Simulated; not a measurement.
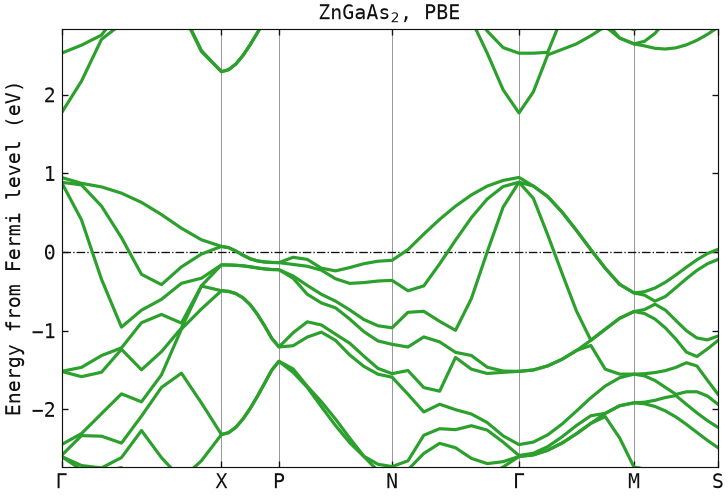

Band structure. Energies are counted from the Fermi level. The path runs straight from each named point to the next.

Question: What lattice type does the k path imply?

Answer: A body-centred tetragonal lattice: the path Γ–X–P–N–Γ–M–S runs through the special points of its Brillouin zone.

System: ZnGaAs₂, space group I-42d (No. 122), 8 atoms in the cell, a structure borrowed from another compound.

Space group I-42d (No. 122). a = 5.719 Å, b = 5.719 Å, c = 11.246 Å, α = 90.00°, β = 90.00°, γ = 90.00°
```csv
atom,site,symmetry,x,y,z
As,8d,.2.,0.7640,0.7500,0.6250
Ga,4b,-4..,0.5000,0.5000,0.0000
Zn,4a,-4..,0.0000,0.0000,0.0000
```

Method: DFT with PBE, PAW plane waves, no spin polarisation, 7×7×6 k mesh, 420 eV cutoff, Fermi-Dirac smearing of 0.1 eV.

Question: Metal, semiconductor or insulator?

Answer: A metal: 3 bands cross the Fermi level along this path.

Question: Which levels at M lie nearest to the Fermi level?

Answer: At M the nearest levels lie 0.52 eV below and 2.65 eV above the Fermi level.

The structure was built from a prototype or by substitution, so it need not be a known phase. The atoms aren't at rest in this cell (largest force 0.8 eV/Å), so the relaxed material can differ.

Run time: the run behind this (8 atoms in its input) took 3.3 min of wall time on one thread (processor not recorded). The program was a development build.
